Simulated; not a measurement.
# Li on Rh(111): the work function

The potential energy of an electron, averaged over planes parallel to the surface, for a clean slab of Rh(111) and one with Li on its upper face (PBE). Zero is each slab's Fermi level.

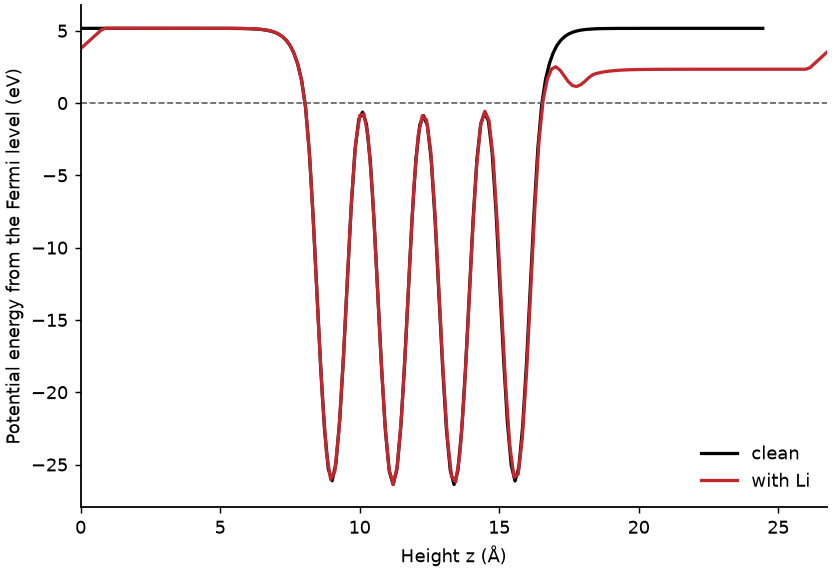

There is one Li atom to 25.0 Å² of surface. Li lowers the work function of the covered face from 5.17 to 2.34 eV; the bare lower face of the same slab stays at 5.18 eV. A drop means that the layer carries a dipole with its positive end outwards, of 0.39 e Å for each adsorbate. The slopes at the cell's edges are the counter-step of the dipole correction.

Values given without a source come from calculations.

What the underlying runs cost (PBE, cutoff 420 eV), all on 4 threads of AMD EPYC (Zen 3), shared host:

| run | formula | atoms | k-mesh | wall time |
| --- | --- | --- | --- | --- |
| relaxation of atoms | Rh | 4 | 12×12×1 | 24 s |
| relaxation of atoms and DOS | LiRh16 | 17 | 6×6×1 | 3.4 min |
